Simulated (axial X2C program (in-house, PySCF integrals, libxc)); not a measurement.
# Run report: FeC⁺, relativistic diatomic calculation

FeC⁺, single determinant with M_S = 1/2 and |Λ| = 2. Computed at this level: PBE0, spin-free X2C-1e, Fe dyall-cv3z, C dyall-v3z (cores contracted) (axial X2C program (in-house, PySCF integrals, libxc)).

## Input
```
{"zs": [26, 6], "q": 1, "bas": ["dyall-cv3z", "dyall-v3z"], "levels": ["PBE0", "HF", "PW91"], "cc": true, "r0": 1.76, "thr": -2.0, "nmax": 90, "npts": 10, "nst": 2, "ntry": 6}
```

The line is the task of a batch: nuclear charges, charge, bases, the levels to run, a first guess of the distance and further settings. This report covers PBE0 without spin-orbit coupling. The log is that of the reference distance 1.609 Å, started from orbitals converged before.

Launched within a batch (the task file carries these settings):
```bash
python <driver script> task.json out
```

## Log
```
spin-free X2C-1e  PBE0
basis functions 150  fitting functions 854  grid points 5074
iter        total energy     max residual
   1      -1310.078302344     5.12e-05
   2      -1310.078302368     9.97e-05
   3      -1310.078302401     3.89e-05
   4      -1310.078302415     1.50e-05
   5      -1310.078302418     5.17e-06
converged
one-electron -1902.15073381  Coulomb 601.86397361  exact exchange -14.93666334  xc functional -46.16105968  nuclear repulsion 51.30618080
```

## The points of the curve

```csv
R (Å),E (hartree),"dipole (D; origin at the first atom, positive when the second is positive)",highest filled (eV),lowest empty (eV)
1.512,−1310.075678,−1.21,−13.56,−9.89
1.561,−1310.077566,−1.21,−13.48,−9.90
1.609,−1310.078302,−1.22,−13.44,−9.90
1.665,−1310.077769,−1.24,−13.42,−9.92
1.722,−1310.075793,−1.27,−13.43,−9.94
```

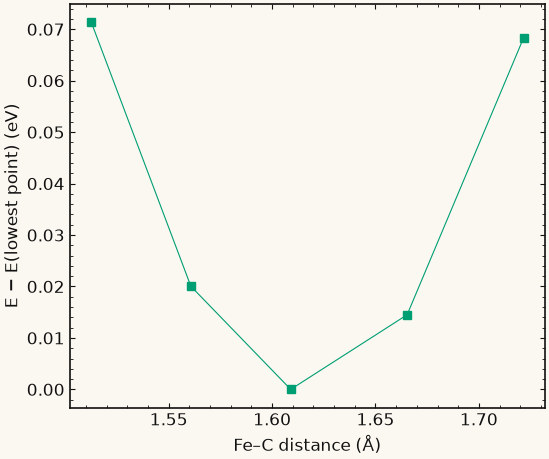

Figure 1. Energy at 5 bond lengths, for one set of occupations held fixed; the line joins the points. A polynomial of degree 3 through 5 points gives rₑ = 1.617 Å, ωₑ = 597.3 cm⁻¹ and Bₑ = 0.6528 cm⁻¹. The minimum lies 3.08 eV below Fe⁺ + C, each computed as one determinant at the same level.

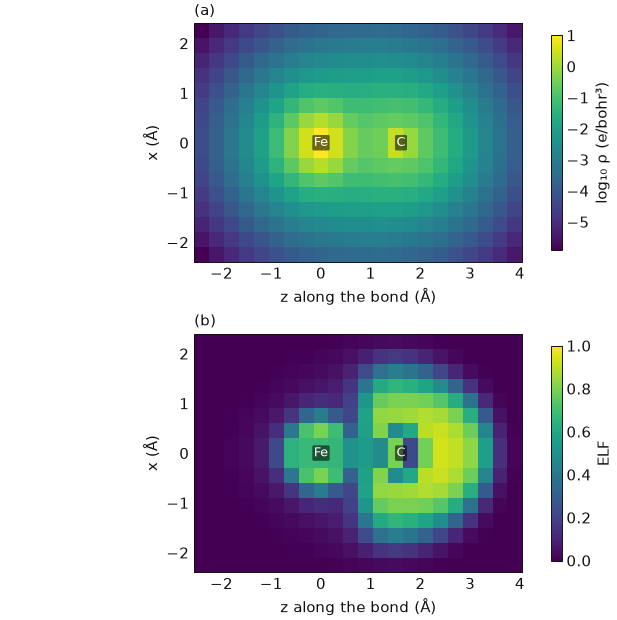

Figure 2. (a) electron density on a logarithmic scale; (b) electron localisation function, in a plane that holds the axis, at 1.61 Å, on points 0.3 Å apart (one half computed, the other mirrored); the structure near the nuclei is finer than these points.

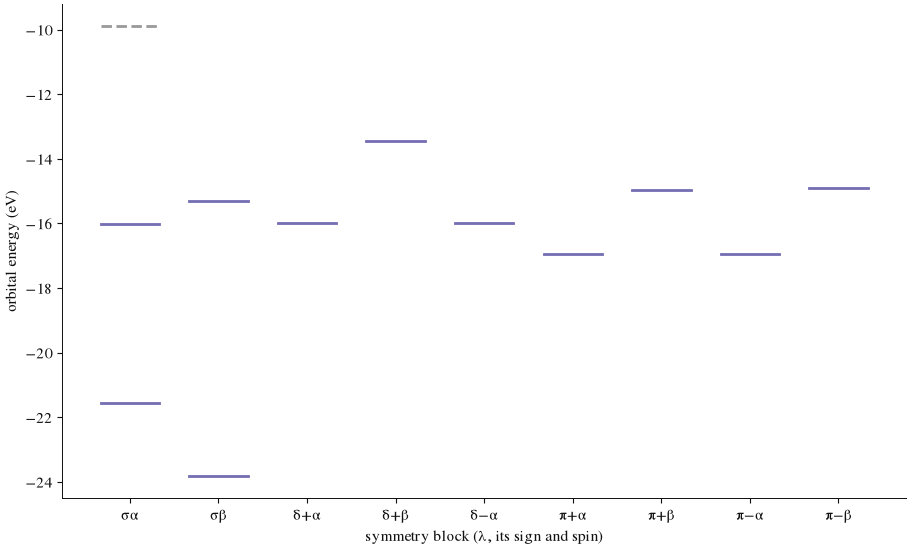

Figure 3. Orbital energies near the frontier at 1.61 Å, filled (solid) and empty (dashed); a label such as π−α means λ = −1 and α spin. The highest filled orbital (δ+β; 100 % Fe d) lies at −13.44 eV, the lowest empty one (σα; 41 % Fe s, 38 % C p) at −9.90 eV.

## Results in brief

- outcome: converged
- bond length rₑ: 1.617 Å
- ωₑ: 597.3 cm⁻¹
- energy at the minimum: −1310.07832 hartree
- depth below the fragments: 3.08 eV
- largest ⟨S²⟩ along the curve: 2.49
- hardware: 1 thread of Intel Xeon (Granite Rapids), 12 GiB of memory available, shared host
- wall time: 3.7 s
- peak memory: 0.67 GiB

## Notes

⟨S²⟩ reaches 2.49 where a pure state of this multiplicity has 0.75, so the determinant is spin-contaminated. To bear in mind: 5 of the 10 points asked for were kept.
